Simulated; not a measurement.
# The crystal structure of PbF₂

PbF₂, trigonal, space group P3̄m1 (No. 164); a = 3.994 Å and c = 4.137 Å. The picture shows the structure after relaxing cell and atoms with PBE with D4 dispersion.

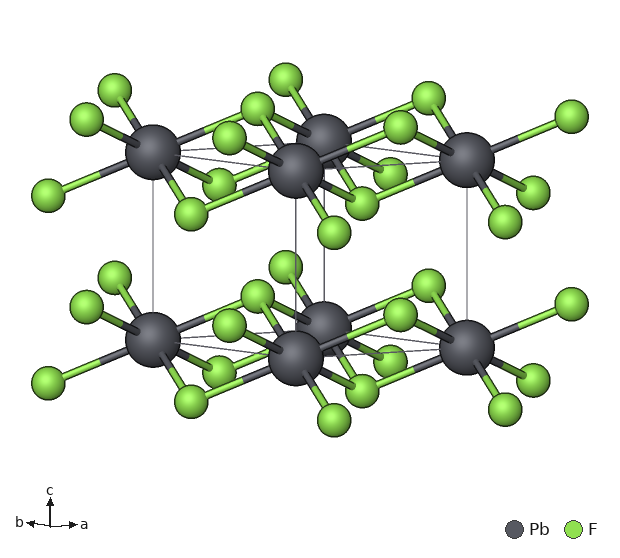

The frame is the conventional cell. Atoms beyond the cell are drawn where they complete the neighbours of those inside.

**How many F atoms surround each Pb, and how far away?** Six F, 2.52 Å away.

**And seen from F: to which atoms is it bound?** To three Pb.

**Which formula do these two numbers give?** Each Pb has 6 bonds to F and each F has 3 to Pb, so there are 6/3 = 2 F for each Pb: PbF₂.

This arrangement was built for the calculation; it isn't taken from a measured crystal.

The run (cell relaxation, PBE+D4, PbF2, 3 atoms, k-mesh 9×9×6, cutoff 420 eV) took 14 s on 2 threads of Arm Neoverse V1, shared host.
